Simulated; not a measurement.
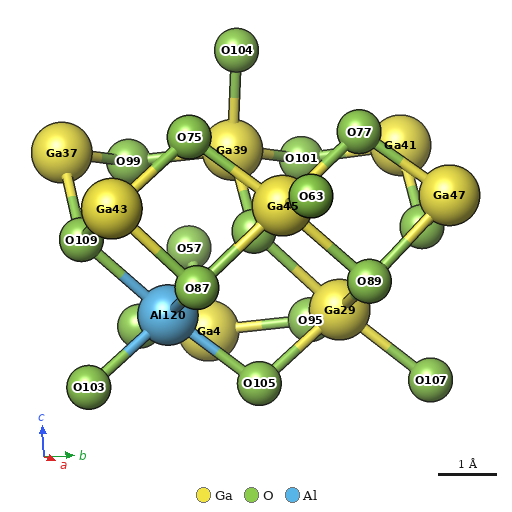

This is the input geometry for a relaxation of a defect cell of composition Ga47O72Al. A ball-and-stick model of the atoms within 4.2 Å of the atom that moves most (axes of the cell of the calculation), seen slightly off an axis.

The atoms of the start lie slightly off their symmetric places, so part of the fall in energy undoes that.

Level of theory: DFT, PBEsol, PAW, plane waves.

(plane-wave cutoff 420 eV; k-point mesh 1 × 1 × 1; mesh shifted by (0.25, 0.25, 0.25); no spin polarisation; atoms relaxed in a fixed cell; force threshold 0.03 eV/Å; at most 80 steps)

```
CELL_PARAMETERS angstrom
12.27748 0.00000 0.00088
0.00000 9.14177 0.00000
-2.75718 0.00000 11.28915
ATOMIC_POSITIONS crystal
Ga 0.41059 0.16598 0.10296
Ga 0.41107 0.16748 0.60338
Ga 0.41078 0.49594 0.10300
Ga 0.40682 0.49917 0.60402
Ga 0.40904 0.82912 0.10234
Ga 0.41173 0.83271 0.60026
Ga 0.15817 0.16516 0.15751
Ga 0.15803 0.16790 0.65932
Ga 0.15775 0.50073 0.16022
Ga 0.15458 0.50169 0.65870
Ga 0.15859 0.83511 0.15471
Ga 0.16041 0.83618 0.65851
Ga 0.09009 0.99945 0.39545
Ga 0.09075 0.99816 0.89691
Ga 0.08975 0.33168 0.39803
Ga 0.08652 0.33452 0.89715
Ga 0.08720 0.66774 0.39618
Ga 0.08846 0.66673 0.89754
Ga 0.91087 0.00115 0.09969
Ga 0.90589 0.00122 0.60022
Ga 0.91011 0.33292 0.10339
Ga 0.90930 0.33519 0.60156
Ga 0.90703 0.66525 0.10190
Ga 0.90863 0.66876 0.60368
Ga 0.66085 0.99942 0.15706
Ga 0.65860 0.99719 0.65770
Ga 0.66067 0.33047 0.15909
Ga 0.65855 0.66251 0.15938
Ga 0.65944 0.66783 0.65957
Ga 0.33968 0.00143 0.34069
Ga 0.34019 0.00056 0.84198
Ga 0.34056 0.33045 0.34585
Ga 0.34140 0.33267 0.83984
Ga 0.34104 0.66982 0.34210
Ga 0.34007 0.66911 0.84165
Ga 0.59129 0.16908 0.39962
Ga 0.58998 0.16782 0.89935
Ga 0.58956 0.49839 0.40016
Ga 0.58893 0.50280 0.89591
Ga 0.59171 0.83090 0.40016
Ga 0.59273 0.83148 0.89571
Ga 0.84296 0.16410 0.34312
Ga 0.84405 0.16737 0.84276
Ga 0.84187 0.49915 0.34135
Ga 0.84374 0.50253 0.83978
Ga 0.84309 0.83337 0.34386
Ga 0.83854 0.83282 0.84738
O 0.33490 0.16870 0.44798
O 0.33435 0.16876 0.94876
O 0.33418 0.50200 0.44492
O 0.33312 0.49889 0.94565
O 0.33221 0.83733 0.44453
O 0.33353 0.83563 0.94536
O 0.32665 0.16804 0.22077
O 0.32764 0.16740 0.71967
O 0.32720 0.49892 0.21702
O 0.32657 0.50009 0.71982
O 0.32719 0.83098 0.21988
O 0.32838 0.83205 0.72061
O 0.00386 0.16645 0.37167
O 0.00458 0.16680 0.87225
O 0.00262 0.49984 0.37495
O 0.00344 0.50188 0.87161
O 0.00248 0.83662 0.37140
O 0.00663 0.83124 0.87336
O 0.16241 0.99722 0.05246
O 0.16273 0.00141 0.55524
O 0.16525 0.33352 0.05859
O 0.16632 0.33189 0.55804
O 0.16450 0.66745 0.05518
O 0.16510 0.66769 0.55538
O 0.83568 0.00180 0.44509
O 0.83489 0.99910 0.94831
O 0.83676 0.33741 0.44346
O 0.83445 0.33143 0.94565
O 0.83570 0.66596 0.44722
O 0.83511 0.66491 0.94648
O 0.17194 0.00335 0.27951
O 0.17307 0.99690 0.78155
O 0.17375 0.33375 0.28189
O 0.17357 0.33327 0.78057
O 0.17240 0.66516 0.28265
O 0.17458 0.66780 0.78173
O 0.82461 0.99653 0.21693
O 0.82501 0.99786 0.71596
O 0.82589 0.33467 0.21840
O 0.82460 0.33131 0.71830
O 0.82966 0.66383 0.21728
O 0.82919 0.66856 0.72077
O 0.49632 0.99953 0.12895
O 0.49476 0.00068 0.62621
O 0.49515 0.33672 0.12528
O 0.49477 0.33304 0.62415
O 0.49540 0.66802 0.12758
O 0.49332 0.66853 0.62628
O 0.50320 0.99916 0.36947
O 0.50636 0.99985 0.87403
O 0.50033 0.33541 0.36894
O 0.50539 0.32775 0.87354
O 0.50617 0.66609 0.37245
O 0.50337 0.66741 0.86979
O 0.66158 0.17020 0.05106
O 0.66396 0.16486 0.55444
O 0.66235 0.49697 0.05380
O 0.66501 0.49924 0.55283
O 0.66393 0.83519 0.05401
O 0.66632 0.83474 0.55080
O 0.67368 0.16662 0.28253
O 0.67289 0.16562 0.77752
O 0.67250 0.50033 0.27927
O 0.67474 0.50417 0.78271
O 0.67096 0.83356 0.27989
O 0.67442 0.83411 0.78227
O 0.99697 0.16498 0.12830
O 0.99675 0.16444 0.62861
O 0.99356 0.50048 0.13052
O 0.99381 0.49993 0.62944
O 0.99670 0.83472 0.12780
O 0.99701 0.83434 0.62937
Al 0.65430 0.33240 0.65839
```

**Where does the relaxation end?**

The energy falls by 1.408 eV per cell of the calculation in 4 geometry steps. Largest force component: 1.8 eV/Å at the start, 0.0094 eV/Å at the end. The atom that moves furthest is O111 (0.099 Å along [−1 −3 −1]). Largest moves by element: O 0.099 Å, Ga 0.064 Å, Al 0.054 Å. The cell doesn't change. Some distances before and after: O111–Al120 2.108 → 2.007 Å, O105–Al120 1.981 → 1.894 Å, O87–Al120 2.041 → 1.957 Å, O103–Al120 1.972 → 1.894 Å. Bond angles that change, for instance: Ga39–O111–Al120 118.8° → 123.7°, O105–Ga29–O107 100.6° → 105.4°, Ga39–O111–Ga45 118.3° → 114.4°.

History of the run:

```tsv
step	E − E(0), meV/atom	largest force component, eV/Å
0	0.00	1.7813
1	-8.02	0.8801
2	-11.59	0.1442
3	-11.72	0.1010
4	-11.73	0.0094
```

The end point in the same view:

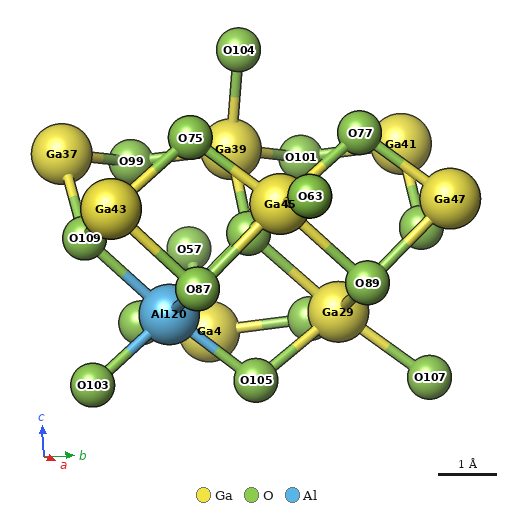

Run time: the PBEsol relaxation behind this (120 atoms in its input) took 5.9 s on one NVIDIA GB200 GPU, with 8 threads of Arm Neoverse V2. Launch command: `dft run in.yaml --threads 8 --pin off --max-ram 118750MiB --runs-dir r --events-out ev --progress --plain --backend cuda --devices 0, --max-vram 170GiB`. The host was shared, and the program was a development build.
